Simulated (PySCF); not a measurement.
# CHBrF− (SMILES F[CH-]Br): levels of theory compared

Wanted: a comparison of 6 runs (B2PLYP/STO-3G, MP2/STO-3G, CCSDT/STO-3G, QCISD(T)/STO-3G, CISD/STO-3G, FCI/STO-3G) of CHBrF−. The job is set up through a Python script.

The results are computed with PySCF 2.14.0.

10 further runs of the same task are left out: 10 set aside as unsound or not needed.

## 1. Starting point

The species is CHBrF− (4 atoms), meant as a singlet with charge -1. SMILES: `F[CH-]Br`. The C2–Br3 distance was set to 5.778 Å, away from the relaxed value. At this shape a bond of the SMILES string is far longer than usual.

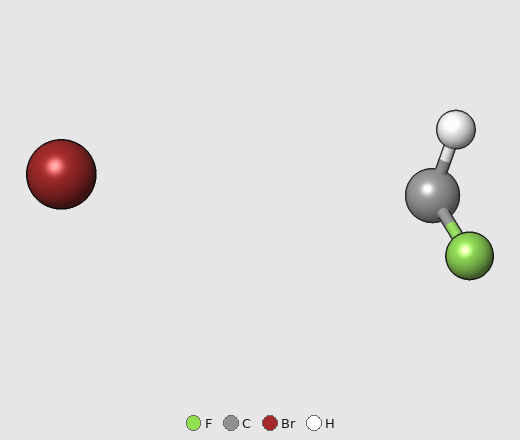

The structure, seen from a chosen angle (fluorine green, carbon grey, bromine red, hydrogen white).

## 2. The energy at B2PLYP/STO-3G (run 1)

File geometry.xyz:

```xyz
4
CHBrF
F      2.241459    -3.448606     2.047728
C      2.868799    -2.791066     0.943248
Br    -1.077140     1.006110    -0.900600
H      3.576879    -2.089556     1.465608
```

File calc.py:

```python
from pyscf import gto, dft, mp

molecule = gto.M(
    atom='geometry.xyz',
    basis='sto-3g',
    verbose=4,
    charge=-1,
    max_memory=1860,
)

mf = dft.RKS(molecule, xc='0.53*HF + 0.47*B88, 0.73*LYP')
mf.conv_tol = 1e-10
mf.grids.level = 5
mf.kernel()
if not mf.converged:
    mf = mf.newton().run(mf.mo_coeff, mf.mo_occ)

pt = mp.MP2(mf, frozen=11).run()
e_tot = mf.e_tot + 0.27 * pt.e_corr
print('PT2 part  %.8f' % (0.27 * pt.e_corr))
print('E(%s) = %.9f' % ('B2PLYP', e_tot))
```

Command:

```console
$ OMP_NUM_THREADS=1 python calc.py
```

Log:

```text
PySCF version 2.14.0

[INPUT] num. atoms = 4
[INPUT] num. electrons = 52
[INPUT] charge = -1
[INPUT] spin (= nelec alpha-beta = 2S) = 0
[INPUT] symmetry False subgroup None
[INPUT] Mole.unit = angstrom
[INPUT] Symbol           X                Y                Z      unit          X                Y                Z       unit  Magmom
[INPUT]  1 F      2.241459000000  -3.448606000000   2.047728000000 AA    4.235743629441  -6.516920851532   3.869645097603 Bohr   0.0
[INPUT]  2 C      2.868799000000  -2.791066000000   0.943248000000 AA    5.421244416426  -5.274350335585   1.782480387544 Bohr   0.0
[INPUT]  3 Br    -1.077140000000   1.006110000000  -0.900600000000 AA   -2.035499597814   1.901272351186  -1.701887347783 Bohr   0.0
[INPUT]  4 H      3.576879000000  -2.089556000000   1.465608000000 AA    6.759321690708  -3.948688561942   2.769597725972 Bohr   0.0

nuclear repulsion = 73.9793214053034
number of shells = 15
number of NR pGTOs = 87
number of NR cGTOs = 29
basis = sto-3g
ecp = {}

[... 36 lines left out ...]
WARN: HOMO 0.184919480904423 == LUMO 0.184958635655977
[... 9 lines left out ...]
WARN: HOMO 0.190448807531878 == LUMO 0.19064217714968
[... 3 lines left out ...]
WARN: HOMO 0.190934630866421 == LUMO 0.191022094528874
[... 3 lines left out ...]
WARN: HOMO 0.191064843165696 == LUMO 0.191170930080298
[... 3 lines left out ...]
WARN: HOMO 0.191028472517174 == LUMO 0.19115908075839
[... 3 lines left out ...]
WARN: HOMO 0.188334187986481 == LUMO 0.188995436554881
[... 23 lines left out ...]
SCF not converged.
SCF energy = -2681.81908942275
[... 29 lines left out ...]
small_rho_cutoff = 0
******** <class 'pyscf.dft.rks.RKS'> Newton solver flags ********
SCF tol = 1e-10
conv_tol_grad = None
max. SCF cycles = 50
direct_scf = True
direct_scf_tol = 1e-13
max_cycle_inner = 12
max_stepsize = 0.05
ah_start_tol = 1e+09
ah_level_shift = 0
ah_conv_tol = 1e-12
ah_lindep = 1e-14
ah_start_cycle = 1
ah_max_cycle = 40
ah_grad_trust_region = 2.5
kf_interval = 4
kf_trust_region = 5
canonicalization = True
Set conv_tol_grad to 1e-05
  HOMO = 0.154556338536508  LUMO = 0.212522103348045  gap/eV = 1.57733
Initial guess E= -2681.81908942275  |g|= 0.00595995
macro= 0  E= -2681.8191638976  delta_E= -7.44749e-05  |g|= 0.000480959  3 KF 9 JK
macro= 1  E= -2681.81916417268  delta_E= -2.75074e-07  |g|= 0.000113545  1 KF 5 JK
macro= 2  E= -2681.81916470516  delta_E= -5.32479e-07  |g|= 0.00049985  2 KF 6 JK
macro= 3  E= -2681.81916478511  delta_E= -7.99587e-08  |g|= 1.62801e-05  2 KF 9 JK
macro= 4  E= -2681.81916478512  delta_E= -3.18323e-12  |g|= 1.4388e-06  1 KF 2 JK
Canonicalize SCF orbitals
macro X = 5  E=-2681.81916478512  |g|= 1.4388e-06  total 10 KF 37 JK
converged SCF energy = -2681.81916478512

******** <class 'pyscf.mp.mp2.RMP2'> ********
nocc = 15, nmo = 18
frozen orbitals 11
E(RMP2) = -2681.94729115949  E_corr = -0.128126374376728
E(SCS-RMP2) = -2681.95617499571  E_corr = -0.137010210593931
E_corr(same-spin) = -0.019317044605549
E_corr(oppo-spin) = -0.108809329771179
PT2 part  -0.03459412
E(B2PLYP) = -2681.853758906
```

Wall time 14 s (1 thread of Intel Xeon 6975P-C (Granite Rapids), shared host); peak memory 0.28 GiB.

## 3. A single-point energy at MP2/STO-3G (run 2)

File job.py:

```python
from pyscf import gto, mp

molecule = gto.M(
    atom='F 2.241459 -3.448606 2.047728; C 2.868799 -2.791066 0.943248; Br -1.077140 1.006110 -0.900600; H 3.576879 -2.089556 1.465608',
    max_memory=1860,
    charge=-1,
    basis='sto-3g',
    verbose=3,
)

mf = molecule.RHF()
mf.conv_tol = 1e-10
mf.kernel()
if not mf.converged:
    mf = mf.newton().run(mf.mo_coeff, mf.mo_occ)

pt = mp.MP2(mf, frozen=11).run()
etot = pt.e_tot
print('E = %.10f Eh' % etot)
```

Command:

```console
$ OMP_NUM_THREADS=1 python job.py
```

Log:

```text
converged SCF energy = -2680.40000756375
E(RMP2) = -2680.46807984796  E_corr = -0.0680722842154866
E(SCS-RMP2) = -2680.47306122845  E_corr = -0.0730536647022282
E = -2680.4680798480 Eh
```

Run time: 0.5 s. Hardware: 1 thread of Intel Xeon 6975P-C (Granite Rapids), shared host; peak memory 0.12 GiB.

Run 3 isn't shown in full; the table further down has it.

## 4. The energy at QCISD(T)/STO-3G (run 4)

File job.py:

```python
from pyscf import gto, scf, cc

molecule = gto.Mole()
molecule.atom = 'F 2.241459 -3.448606 2.047728; C 2.868799 -2.791066 0.943248; Br -1.077140 1.006110 -0.900600; H 3.576879 -2.089556 1.465608'
molecule.verbose = 3
molecule.basis = 'sto-3g'
molecule.max_memory = 1860
molecule.charge = -1
molecule.build()

mf = scf.RHF(molecule)
mf.conv_tol = 1e-10
mf.kernel()
if not mf.converged:
    mf = mf.newton().run(mf.mo_coeff, mf.mo_occ)

mycc = cc.QCISD(mf, frozen=11)
mycc.kernel()
e_t = mycc.qcisd_t()
e_final = mycc.e_tot + e_t
print('E = %.10f Eh' % e_final)
```

Command:

```console
$ OMP_NUM_THREADS=1 python job.py
```

Log:

```text
converged SCF energy = -2680.40000756375
E(QCISD) = -2680.497626538062  E_corr = -0.09761897431601088
QCISD(T) correction = -0.00425029985412624
E = -2680.5018768379 Eh
```

It took 0.54 s on 1 thread of Intel Xeon 6975P-C (Granite Rapids), shared host; peak memory 0.1 GiB.

Run 5 isn't shown in full; the table further down has it.

## 5. A single-point energy at FCI/STO-3G (run 6)

File job.py:

```python
from pyscf import gto, mcscf
from pyscf import fci

system = gto.M(
    atom='''
F        2.241459      -3.448606       2.047728
C        2.868799      -2.791066       0.943248
Br      -1.077140       1.006110      -0.900600
H        3.576879      -2.089556       1.465608
''',
    basis='sto-3g',
    charge=-1,
    verbose=3,
    max_memory=1860,
)

hf = system.RHF()
hf.conv_tol = 1e-10
hf.kernel()
if not hf.converged:
    hf = hf.newton().run(hf.mo_coeff, hf.mo_occ)

cas = mcscf.CASCI(hf, hf.mo_coeff.shape[-1] - 11, (system.nelec[0] - 11, system.nelec[1] - 11))  # full CI above the frozen core
cas.fcisolver = fci.direct_spin0.FCI(system)  # even spin states alone
cas.kernel()
print('<S^2> = %.4f' % cas.fcisolver.spin_square(cas.ci, cas.ncas, cas.nelecas)[0])
energy = cas.e_tot
print('Final energy', energy)
```

Command:

```console
$ OMP_NUM_THREADS=1 python job.py
```

Log:

```text
converged SCF energy = -2680.40000756375
CASCI E = -2680.50146080506  E(CI) = -211.062094251937  S^2 = 0.0000000
<S^2> = 0.0000
Final energy -2680.5014608050615
```

Run time: 10 s. Hardware: 1 thread of Intel Xeon 6975P-C (Granite Rapids), shared host; peak memory 0.26 GiB.

## 6. The series

```
run            level  integration grid   energy (Eh)  HOMO energy (eV)  LUMO energy (eV)  HOMO–LUMO gap (eV)  wall time
  1    B2PLYP/STO-3G                 5  -2681.853759              4.31              5.65                1.34       14 s
  2       MP2/STO-3G                 –  -2680.468080              2.83              8.31                5.48      0.5 s
  3     CCSDT/STO-3G                 –  -2680.501395              2.83              8.31                5.48      2.6 s
  4  QCISD(T)/STO-3G                 –  -2680.501877              2.83              8.31                5.48     0.54 s
  5      CISD/STO-3G                 –  -2680.492348              2.83              8.31                5.48     0.46 s
  6       FCI/STO-3G                 –  -2680.501461              2.83              8.31                5.48       10 s
```

## 7. What came out

```
                                                    quantity           value
                                         run 6: total energy  -2680.50146 Eh
                  run 6: HOMO energy (Hartree–Fock orbitals)         2.83 eV
                  run 6: LUMO energy (Hartree–Fock orbitals)         8.31 eV
run 6: HOMO–LUMO gap (to an unbound level, set by the basis)         5.48 eV
         run 6: correlation energy (11 core orbitals frozen)      -101.5 mEh
```

Against full CI in this basis: MP2 +33.4 mEh; CCSDT +0.1 mEh; QCISD(T) -0.4 mEh; CISD +9.1 mEh. In runs 1, 2, 3, 4, 5, 6 the HOMO lies above zero, so the outermost electron may be held by the basis alone. In runs 1, 2, 3, 4, 5, 6 the basis is minimal, so the values are rough. All runs together took 28 s, the longest 14 s.
